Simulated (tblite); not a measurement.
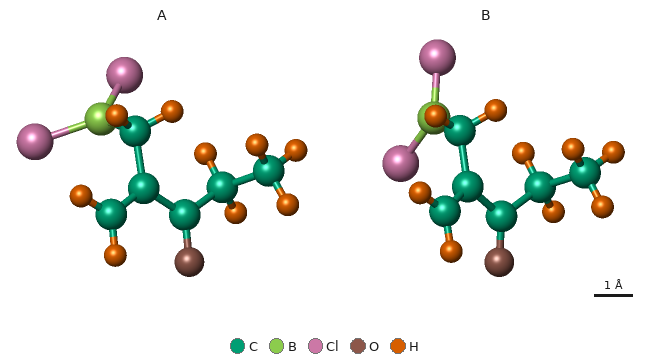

Two geometries of C$_{6}$H$_{9}$BCl$_{2}$O, drawn at one scale. One is the start of a relaxation, the other its converged end. Style: ball-and-stick. Shown at a tilt.

Theory: GFN2-xTB geometry optimisation, gas phase in tblite 0.8.0. 

**Which geometry has the lower energy?**

Structure B is the relaxed one. A Cl atom moves most after the best rigid fit: 1.57 Å. Largest moves by element: Cl 1.57 Å, H 0.61 Å, O 0.46 Å, C 0.38 Å, B 0.30 Å. Near-neighbour distances that change, for instance: B–Cl 1.860 → 1.721 Å, C–O 1.253 → 1.209 Å, C–H 1.116 → 1.091 Å, C–C 1.527 → 1.507 Å. Among the angles between lasting bonds that change: C–C–C 122.7° → 117.4°, C–C–C 117.9° → 122.5°, O–C–C 117.8° → 121.3°. Among other motions, groups turn about B–C by about 40°, C–C by about 25°. Over 150 geometry steps the energy falls by 50.1 kJ/mol. Cost: 1.6 s on 1 thread of Arm Neoverse V1, with other jobs on the host.
